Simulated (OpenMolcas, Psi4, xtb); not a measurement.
**A ladder of methods for BSiH3OF2 (SMILES FB(F)O[SiH3])**

BSiH3OF2: 8 atoms, total charge 0, spin state singlet. As SMILES, `FB(F)O[SiH3]`. Geometry: relaxed at PBE0-D4/def2-TZVP.

```xyz
8

F     1.6446   -1.9362    1.0918
B     0.5857   -1.2617    0.6877
F    -0.6077   -1.7939    0.9224
O     0.7266   -0.0844    0.0648
Si   -0.3451    1.0149   -0.5682
H    -1.2346    1.5176    0.5061
H     0.4695    2.1165   -1.1249
H    -1.1469    0.3700   -1.6355
```

Quantity: the dipole moment, in D. The values are calculated.

| level | kind | program | value (D) | CPU time |
| --- | --- | --- | --- | --- |
| GFN2-xTB | semi-empirical | xtb | 2.16 | — |
| GFN0-xTB | semi-empirical | xtb | 1.29 | — |
| HF/cc-pVDZ | Hartree–Fock | Psi4 | 2.00 | 4.5 s |
| SVWN5/cc-pVDZ | LDA | OpenMolcas | 1.71 | — |
| PBE/cc-pVDZ | GGA | OpenMolcas | 1.63 | — |
| TPSS/cc-pVDZ | meta-GGA | OpenMolcas | 1.61 | — |
| M06-2X/cc-pVDZ | hybrid meta-GGA | OpenMolcas | 1.83 | — |
| PBE0/cc-pVDZ | global hybrid | OpenMolcas | 1.79 | — |

The values span 1.29 to 2.16 D. Magnitudes only. Times are those of the runs behind each value, whatever else they computed, on shared processors of several kinds: orders of magnitude only.

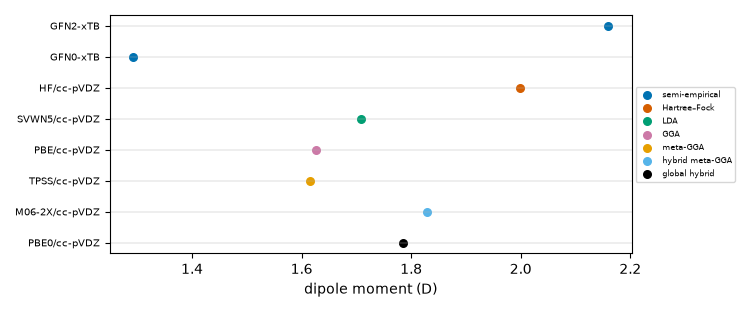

The values of the table, level by level.

Hardware for the timed runs behind this: one thread of Arm Neoverse V2 or Intel Xeon 6975P-C (Granite Rapids). The hosts were shared with other jobs.
